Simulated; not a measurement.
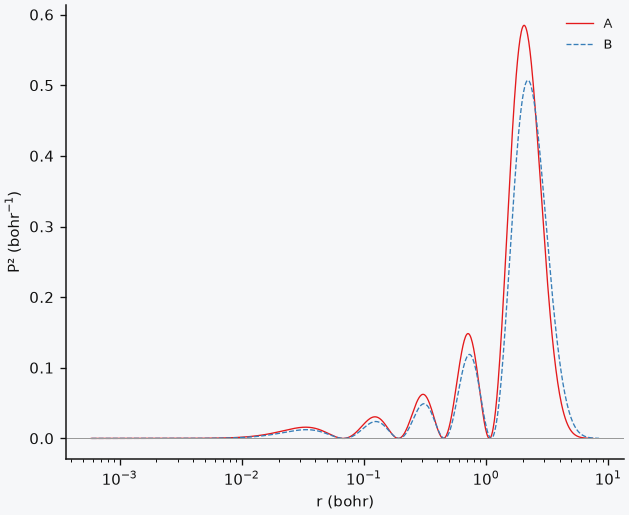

Two nuclei with the same 84 electrons, [Xe] 4f14 5d10 6s2 6p4 (6p1/2: 2, 6p3/2: 2), were computed: At⁺; Rn²⁺. The calculation used the in-house radial solver at this level: Dirac Kohn-Sham, BLYP, spin-unpolarised, spherical densities, finite nucleus.

The plot shows P² of the 6p3/2 orbital in both runs (large components where relativistic).

Which curve belongs to which run?

Answer. A is Rn²⁺ (⟨r⟩ = 2.34 bohr, eigenvalue −23.3 eV); B is At⁺ (⟨r⟩ = 2.59 bohr, eigenvalue −13.2 eV). The larger nuclear charge pulls the orbital in.

Timing: of two timed runs behind this, the shorter needed 0.21 s of wall time and the longer 0.23 s, on one thread (processor not recorded).
